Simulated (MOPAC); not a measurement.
Geometry relaxation of PF5

System: PF5, SMILES FP(F)(F)(F)F.
Method: PM6-D3, closed shell, dispersion D3 (MOPAC 23.2.5).

The geometry comes from this level: PBE0-D4/def2-TZVP.

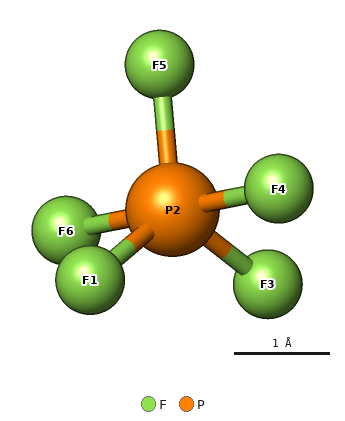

*The input geometry (ball-and-stick view, seen at a tilt; atoms are numbered from 1 in the order of the input).*

Bond lengths as drawn: F–P 1.54 to 1.58 Å.

Results in brief:

- outcome: converged
- total energy: −92.030930 hartree
- dispersion energy: −0.001273 hartree
- heat of formation: −380.39 kcal/mol
- basis functions: 29
- largest force: 0.126 eV/Å
- HOMO: −14.26 eV
- LUMO: 0.29 eV
- dipole moment: 0.06 D
- hardware: 1 thread of Arm Neoverse N1, 98 GiB of memory available, shared host
- peak memory: 0.072 GiB

Notes:

These settings are looser than, or depart from, a standard set-up, so the numbers are not reference values for this system. MOPAC's energies along a path are heats of formation.

Input (job.mop):
```
PM6-D3 DISP GNORM=5 CYCLES=400 BFGS THREADS=1 AUX(PRECISION=6)
optimise of F5P

F -0.029730 1 -1.188600 1 0.981750 1
P 0.000000 1 0.000000 1 0.000000 1
F -1.313890 1 0.531260 1 -0.607420 1
F 0.153700 1 -1.003060 1 -1.209740 1
F 1.343610 1 0.657350 1 -0.374340 1
F -0.153690 1 1.003060 1 1.209740 1
```

Command:
```bash
mopac job.mop
```

The program's output:
```
MOPAC v23.2.5
PM6-D3 CALCULATION RESULTS

 *  PM6-D3     - CORRECT DISPERSION USING D3 METHOD
 *  BFGS       - USE THE BFGS GEOMETRY OPTIMIZER
 *  THREADS=1  - MULTI-THREADING NOT USED
 *  CYCLES=    - DO A MAXIMUM OF 400 STEPS
 *  GNORM      - EXIT WHEN GRADIENT NORM DROPS BELOW 5.000
 *  AUX        - OUTPUT AUXILIARY INFORMATION
 *  DISP       - PRINT DISPERSION AND HYDROGEN BOND ENERGIES
PM6-D3 DISP GNORM=5 CYCLES=400 BFGS THREADS=1 AUX(PRECISION=6)
 optimise of F5P

   ATOM   CHEMICAL          X               Y               Z
  NUMBER   SYMBOL      (ANGSTROMS)     (ANGSTROMS)     (ANGSTROMS)

     1       F         -0.02973000  *  -1.18860000  *   0.98175000  *
     2       P          0.00000000  *   0.00000000  *   0.00000000  *
     3       F         -1.31389000  *   0.53126000  *  -0.60742000  *
     4       F          0.15370000  *  -1.00306000  *  -1.20974000  *
     5       F          1.34361000  *   0.65735000  *  -0.37434000  *
     6       F         -0.15369000  *   1.00306000  *   1.20974000  *

          CARTESIAN COORDINATES

    NO.       ATOM           X           Y           Z

     1         F         -0.0297     -1.1886      0.9818
     2         P          0.0000      0.0000      0.0000
     3         F         -1.3139      0.5313     -0.6074
     4         F          0.1537     -1.0031     -1.2097
     5         F          1.3436      0.6574     -0.3743
     6         F         -0.1537      1.0031      1.2097

           Empirical Formula: F5 P  =     6 atoms

      MOLECULAR POINT GROUP   :   D3h

      RHF CALCULATION, NO. OF DOUBLY OCCUPIED LEVELS = 20

          Geometry optimization using BFGS
 CYCLE:     1 TIME:   0.008 TIME LEFT:  2.00D  GRAD.:    10.158 HEAT: -380.3276
 TEST ON GRADIENT SATISFIED
PETERS TEST SATISFIED

 -------------------------------------------------------------------------------
 PM6-D3 DISP GNORM=5 CYCLES=400 BFGS THREADS=1 AUX(PRECISION=6)
 optimise of F5P

     PETERS TEST WAS SATISFIED IN BFGS OPTIMIZATION
     SCF FIELD WAS ACHIEVED

                              PM6-D3 CALCULATION

          FINAL HEAT OF FORMATION =       -380.38777 KCAL/MOL =   -1591.54243 KJ/MOL

          TOTAL ENERGY            =     -57750.28008 KCAL/MOL = ELECTRONIC ENERGY + CORE-CORE REPULSION
          ENERGY OF ATOMS         =      57370.69084 KCAL/MOL
                              SUM =       -379.58924 KCAL/MOL
          DISPERSION ENERGY       =         -0.79853 KCAL/MOL
                              SUM =       -380.38777 KCAL/MOL = FINAL HEAT OF FORMATION

          TOTAL ENERGY            =      -2504.28917 EV
          ELECTRONIC ENERGY       =      -6416.26861 EV
          CORE-CORE REPULSION     =       3911.97944 EV
          COSMO AREA              =        102.04 SQUARE ANGSTROMS
          COSMO VOLUME            =         86.86 CUBIC ANGSTROMS

          GRADIENT NORM           =          4.82932          =       1.97156 PER ATOM
          IONIZATION POTENTIAL    =         14.256106 EV
          HOMO LUMO ENERGIES (EV) =        -14.256  0.287
          NO. OF FILLED LEVELS    =         20
          MOLECULAR WEIGHT        =        125.9658         POINT GROUP:  D3h

          MOLECULAR DIMENSIONS (Angstroms)

            Atom       Atom       Distance
            F     6    F     4     3.10044
            F     3    F     5     2.65519
            F     3    F     1     2.29303

          SCF CALCULATIONS        =          6

          WALL-CLOCK TIME         =      0.031 SECONDS
          COMPUTATION TIME        =      0.031 SECONDS

       FINAL  POINT  AND  DERIVATIVES

   PARAMETER     ATOM    TYPE            VALUE        GRADIENT
      1          1  F    CARTESIAN X    -0.019060     -0.020385  KCAL/ANGSTROM
      2          1  F    CARTESIAN Y    -1.182453      2.112910  KCAL/ANGSTROM
      3          1  F    CARTESIAN Z     0.973117     -0.096471  KCAL/ANGSTROM
      4          2  P    CARTESIAN X     0.002973     -1.614981  KCAL/ANGSTROM
      5          2  P    CARTESIAN Y    -0.007614     -1.440149  KCAL/ANGSTROM
      6          2  P    CARTESIAN Z    -0.005996      0.237506  KCAL/ANGSTROM
      7          3  F    CARTESIAN X    -1.304134      1.100831  KCAL/ANGSTROM
      8          3  F    CARTESIAN Y     0.521870     -0.071581  KCAL/ANGSTROM
      9          3  F    CARTESIAN Z    -0.600129      1.101514  KCAL/ANGSTROM
     10          4  F    CARTESIAN X     0.146450     -0.351664  KCAL/ANGSTROM
     11          4  F    CARTESIAN Y    -0.989955     -1.762056  KCAL/ANGSTROM
     12          4  F    CARTESIAN Z    -1.196888     -2.279517  KCAL/ANGSTROM
     13          5  F    CARTESIAN X     1.338191      0.914087  KCAL/ANGSTROM
     14          5  F    CARTESIAN Y     0.649748      1.266304  KCAL/ANGSTROM
     15          5  F    CARTESIAN Z    -0.372509      0.883165  KCAL/ANGSTROM
     16          6  F    CARTESIAN X    -0.146901     -0.027889  KCAL/ANGSTROM
     17          6  F    CARTESIAN Y     0.976349     -0.105427  KCAL/ANGSTROM
     18          6  F    CARTESIAN Z     1.182252      0.153802  KCAL/ANGSTROM

   ATOM   CHEMICAL          X               Y               Z
  NUMBER   SYMBOL      (ANGSTROMS)     (ANGSTROMS)     (ANGSTROMS)

     1       F         -0.01905955  *  -1.18245312  *   0.97311747  *
     2       P          0.00297314  *  -0.00761437  *  -0.00599623  *
     3       F         -1.30413369  *   0.52186996  *  -0.60012894  *
     4       F          0.14645042  *  -0.98995520  *  -1.19688763  *
     5       F          1.33819092  *   0.64974770  *  -0.37250852  *
     6       F         -0.14690138  *   0.97634908  *   1.18225223  *

                             CARTESIAN COORDINATES

   1    F       -0.019059547    -1.182453120     0.973117470
   2    P        0.002973138    -0.007614371    -0.005996232
   3    F       -1.304133692     0.521869963    -0.600128938
   4    F        0.146450422    -0.989955196    -1.196887629
   5    F        1.338190918     0.649747705    -0.372508517
   6    F       -0.146901376     0.976349080     1.182252227

           Empirical Formula: F5 P  =     6 atoms

      MOLECULAR POINT GROUP   :   D3h

                  EIGENVALUES
 -43.00232 -42.97935 -42.14040 -41.73321 -41.56252 -22.88913 -20.42780 -20.21218
 -20.20529 -18.09248 -18.08013 -17.22371 -17.21036 -17.04448 -16.46247 -16.45679
 -16.11392 -15.85919 -15.85456 -14.25611   0.28711   1.66088   1.68154   2.56264
  97.61443  97.61861  97.89023  97.89905  98.90220

              NET ATOMIC CHARGES AND DIPOLE CONTRIBUTIONS

  ATOM NO.   TYPE          CHARGE      No. of ELECS.   s-Pop       p-Pop       d-Pop
    1          F          -0.353255        7.3533     1.95816     5.39509
    2          P           1.916003        3.0840     0.97433     1.99877     0.11089
    3          F          -0.354208        7.3542     1.95828     5.39593
    4          F          -0.425903        7.4259     1.96028     5.46562
    5          F          -0.354077        7.3541     1.95859     5.39549
    6          F          -0.428561        7.4286     1.96022     5.46834
 DIPOLE           X         Y         Z       TOTAL
 POINT-CHG.     0.005    -0.041    -0.037     0.056
 HYBRID        -0.000    -0.002    -0.004     0.005
 SUM            0.005    -0.044    -0.041     0.060

          ATOMIC ORBITAL ELECTRON POPULATIONS

     Atom    s        px        py        pz      x^2-y^2     xz        z^2       yz        xy
    1  F   1.95816   1.95788   1.67454   1.76267
    2  P   0.97433   0.65850   0.66776   0.67252   0.02162   0.01960   0.02070   0.02889   0.02009
    3  F   1.95828   1.60084   1.90373   1.89136
    4  F   1.96028   1.96080   1.79266   1.71217
    5  F   1.95859   1.58595   1.87207   1.93747
    6  F   1.96022   1.96036   1.79342   1.71456

 *                    *
 * JOB ENDED NORMALLY *
 *                    *

 TOTAL JOB TIME:             0.03 SECONDS

 == MOPAC DONE ==
```

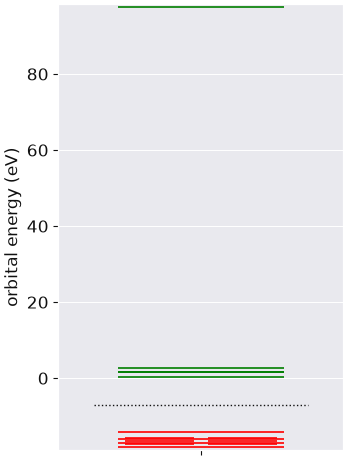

*Orbital energies near the frontier; the dotted line parts filled from empty levels, and levels within 0.02 eV of each other stand side by side.*

Highest filled −14.26 eV, lowest empty 0.29 eV, 14.55 eV apart.
